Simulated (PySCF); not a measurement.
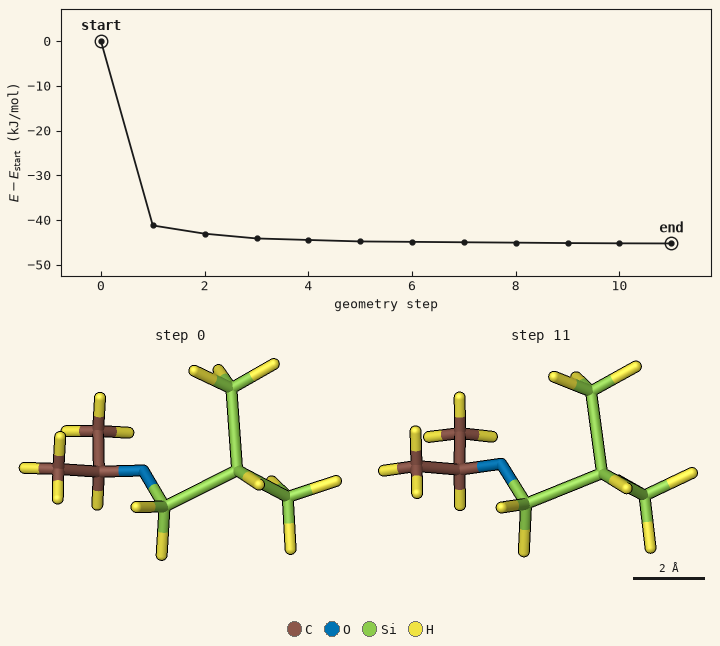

First and last geometry of a relaxation of C$_{3}$H$_{16}$OSi$_{4}$, with the history of the run. The picture is a stick view, seen face on.

The start comes from GFN2-xTB. Its atoms were then displaced at random by about 0.01 Å.

Computed with PySCF 2.14.0, density-fitted response routines, PBE0-D3(BJ)/def2-SVP geometry optimisation, gas phase. 

Q: What do the curves and the structures tell?

A: It converged. After 11 geometry steps the energy has fallen by 45.2 kJ/mol. The atom that moves furthest after the best rigid fit is an H atom (0.41 Å). By element the largest moves are H 0.41 Å, Si 0.24 Å, O 0.22 Å, C 0.12 Å. Some distances before and after: H–Si 1.439 → 1.497 Å, O–Si 1.617 → 1.671 Å, C–H 1.053 → 1.101 Å, H–Si 1.461 → 1.499 Å. Among the angles between lasting bonds that change: Si–Si–Si 112.6° → 104.1°, Si–Si–H 105.1° → 113.0°, O–Si–Si 93.2° → 100.6°. The run took 5.6 min on 1 thread of Arm Neoverse V1 (shared host).
